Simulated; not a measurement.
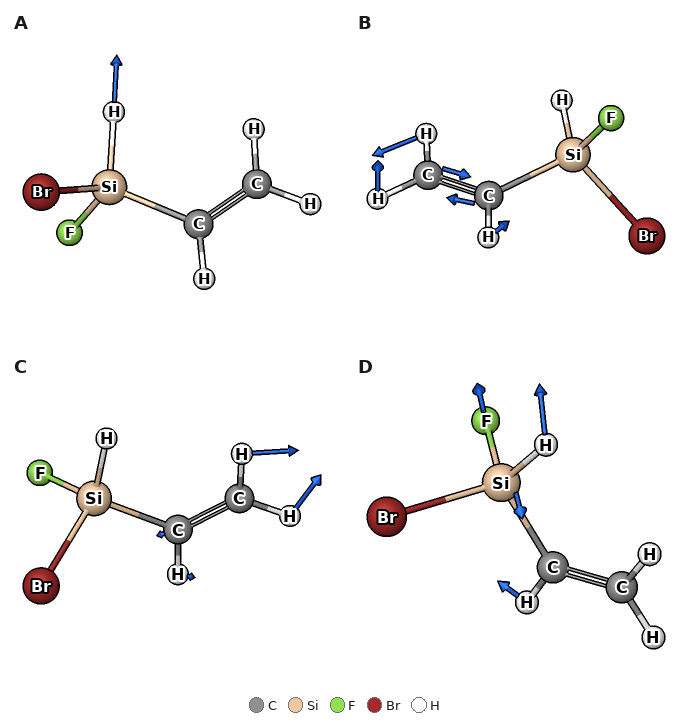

4 normal modes of one molecule or complex, as arrows. Harmonic vibrations computed with RKS PBE0-D4/def2-TZVP at a stationary point of the same level.

**Match the panels to the wavenumbers 910 cm⁻¹, 1444 cm⁻¹, 1669 cm⁻¹, 2262 cm⁻¹.**

A: 2262 cm⁻¹, Si–H stretching
B: 1669 cm⁻¹
C: 1444 cm⁻¹, angle bending
D: 910 cm⁻¹

Run time: the PBE0-D4/def2-TZVP vibrational analysis behind this took 88 s (wall time) on one NVIDIA H100 GPU, with 2 threads of AMD EPYC 7R13. Shared host and GPU; development build.
